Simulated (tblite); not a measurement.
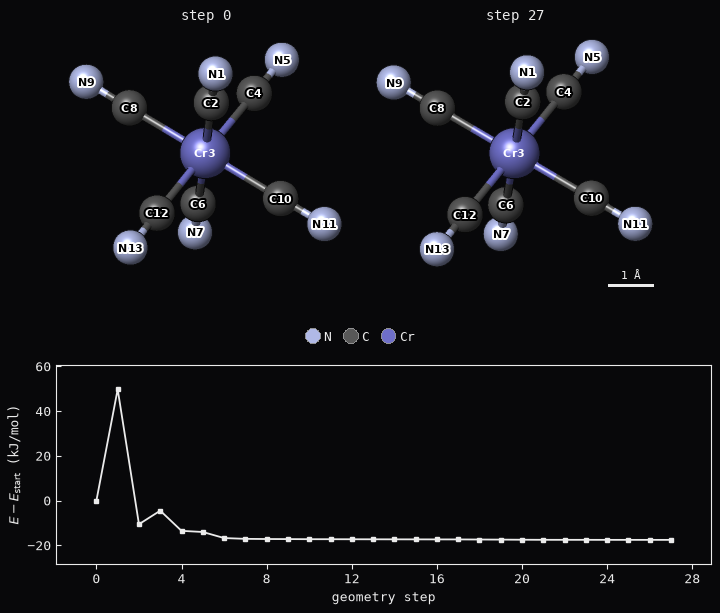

First and last geometry of a relaxation of CrC6N6 (charge −3, multiplicity 4), with the history of the run. A ball-and-stick model, seen from a free direction.

Level of theory: tblite, GFN2-xTB geometry optimisation, gas phase. 

Q: Read the history and describe the run.

A: It converged. Over 27 geometry steps the energy falls by 17.5 kJ/mol. The atom that moves furthest after the best rigid fit is N7 (0.098 Å). Largest moves by element: N 0.098 Å, C 0.065 Å, Cr 0.014 Å. Near-neighbour distances that change, for instance: C2–Cr3 2.009 → 2.061 Å, C4–N5 1.130 → 1.169 Å, Cr3–C10 2.024 → 2.062 Å, Cr3–C8 2.038 → 2.062 Å. Bond angles that change, for instance: C2–Cr3–C10 92.6° → 90.1°. Cost: 0.25 s on 1 thread of Arm Neoverse V1, with other jobs on the host.

```csv
step,"E − E(0), kJ/mol"
0,0.00
1,49.80
2,-10.53
3,-4.47
4,-13.49
5,-14.00
6,-16.71
7,-17.07
8,-17.15
9,-17.18
10,-17.22
11,-17.23
12,-17.25
13,-17.27
14,-17.29
15,-17.30
16,-17.32
17,-17.33
18,-17.37
19,-17.41
20,-17.47
21,-17.50
22,-17.51
23,-17.51
24,-17.52
25,-17.53
26,-17.53
27,-17.53
```
